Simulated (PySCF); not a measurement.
**Run report: C5H2F3O2 (charge −1), NMR shielding calculation**

System: C5H2F3O2, charge −1, SMILES [O-]c1ccc(C(F)(F)F)o1.
Method: GIAO PBE0/pcSseg-1 NMR shielding, non-relativistic, gas phase (PySCF 2.14.0).

The geometry comes from this level: GFN2-xTB. It belongs to a series of runs on one base structure; here: PBE0/pcSseg-1; guess sap. Figures and captions count atoms from 1; the log counts them from 0 in places.

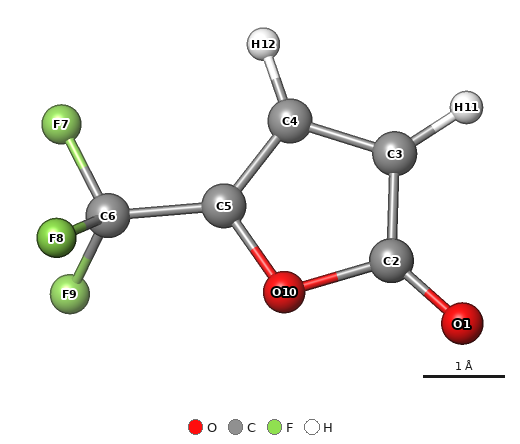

*The structure as given in the input (ball-and-stick view, seen at a tilt; atoms are numbered from 1 in the order of the input).*

Input:
```
{"job": {"kind": "nmr", "xc": "PBE0", "basis": "pcSseg-1", "pop": false, "scf": {"guess": "sap"}}, "charge": -1, "multiplicity": 1}
O      2.703136    -1.341066     0.715514
C      1.754321    -0.646496     0.350889
C      1.688530     0.612267    -0.282885
C      0.348158     0.931292    -0.464328
C     -0.394210    -0.108246     0.046447
C     -1.832108    -0.295876     0.116804
F     -2.505736     0.746492    -0.420966
F     -2.358372    -0.434185     1.376375
F     -2.325627    -1.398843    -0.532991
O      0.445684    -1.083970     0.550471
H      2.539270     1.200585    -0.565515
H     -0.061848     1.817361    -0.915842
```

The first line tells a small driver script what to run in PySCF; the rest is the geometry in Å.

Run as:
```bash
OMP_NUM_THREADS=1 python <driver script> task.json out
```

The program's output:
```
final grid: 124016 points
cycle   1  E = -608.9385991334  dE =  2.618e+01  |g| = 8.611e+00  |ddm| = 1.157e+02
cycle   2  E = -392.1903102718  dE =  2.167e+02  |g| = 2.233e+01  |ddm| = 1.129e+02
cycle   3  E = -567.1317892223  dE = -1.749e+02  |g| = 1.413e+01  |ddm| = 2.885e+01
cycle   4  E = -630.4351157602  dE = -6.330e+01  |g| = 6.079e+00  |ddm| = 2.425e+01
cycle   5  E = -635.9408760098  dE = -5.506e+00  |g| = 5.461e+00  |ddm| = 1.076e+01
cycle   6  E = -640.8227185380  dE = -4.882e+00  |g| = 1.140e+00  |ddm| = 5.518e+00
cycle   7  E = -640.7621876027  dE =  6.053e-02  |g| = 1.386e+00  |ddm| = 1.571e+00
cycle   8  E = -641.0473891788  dE = -2.852e-01  |g| = 1.174e-01  |ddm| = 8.254e-01
cycle   9  E = -641.0485697902  dE = -1.181e-03  |g| = 8.351e-02  |ddm| = 1.368e-01
cycle  10  E = -641.0497922828  dE = -1.222e-03  |g| = 1.937e-02  |ddm| = 7.009e-02
cycle  11  E = -641.0498510634  dE = -5.878e-05  |g| = 9.855e-03  |ddm| = 2.369e-02
cycle  12  E = -641.0498739280  dE = -2.286e-05  |g| = 2.305e-03  |ddm| = 1.113e-02
cycle  13  E = -641.0498750084  dE = -1.080e-06  |g| = 7.345e-04  |ddm| = 2.568e-03
cycle  14  E = -641.0498751315  dE = -1.232e-07  |g| = 1.927e-04  |ddm| = 9.851e-04
cycle  15  E = -641.0498751395  dE = -8.021e-09  |g| = 5.190e-05  |ddm| = 2.311e-04
cycle  16  E = -641.0498751399  dE = -3.604e-10  |g| = 2.595e-05  |ddm| = 5.646e-05
converged SCF energy = -641.0498751399

GIAO shielding tensors (ppm)
atom      isotropic    diamagn.    paramagn.     s11        s22        s33       span
  0 O       50.675     399.139    -348.465    -99.193    -42.062    293.278    392.471
  1 C       11.094     242.279    -231.185    -73.926     46.249     60.959    134.884
  2 C      111.380     256.240    -144.860     68.443    113.555    152.143     83.700
  3 C       60.659     252.208    -191.549    -33.296     53.603    161.671    194.967
  4 C       71.882     256.214    -184.331     31.732     79.213    104.702     72.970
  5 C       52.804     237.199    -184.395     48.341     51.239     58.832     10.491
  6 F      269.788     474.232    -204.444    192.601    249.568    367.195    174.595
  7 F      232.989     473.552    -240.563    133.172    220.032    345.763    212.591
  8 F      233.135     473.535    -240.400    133.381    220.282    345.741    212.360
  9 O       65.894     403.432    -337.538   -120.939    107.845    210.777    331.716
 10 H       27.813      32.306      -4.493     24.900     27.941     30.597      5.697
 11 H       25.139      32.899      -7.760     23.957     23.969     27.493      3.536
```

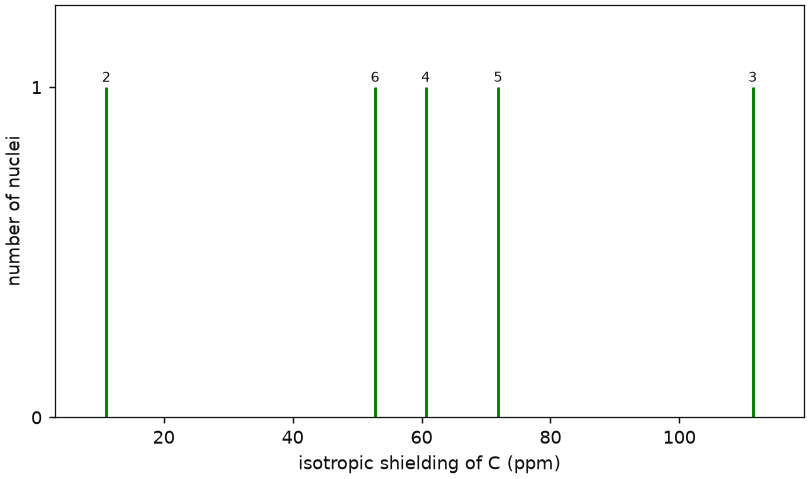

*Isotropic shieldings of the carbon nuclei in this fixed geometry, labelled by atom number; shielding grows to the right, so chemical shift grows to the left.*

The least shielded is C2 (11.1 ppm), the most shielded C3 (111.4 ppm).

Results in brief:

- outcome: converged
- total energy: −641.049875 hartree
- HOMO: −0.59 eV
- LUMO: 4.70 eV
- isotropic shielding, O: 50.7 to 65.9 ppm
- isotropic shielding, C: 11.1 to 111.4 ppm
- isotropic shielding, F: 233.0 to 269.8 ppm
- isotropic shielding, H: 25.1 to 27.8 ppm
- hardware: 1 CPU thread, shared host
- wall time: 89 s
- peak memory: 0.8 GiB

Remarks:

Settings chosen away from the usual ones: PBE0/pcSseg-1; guess sap.
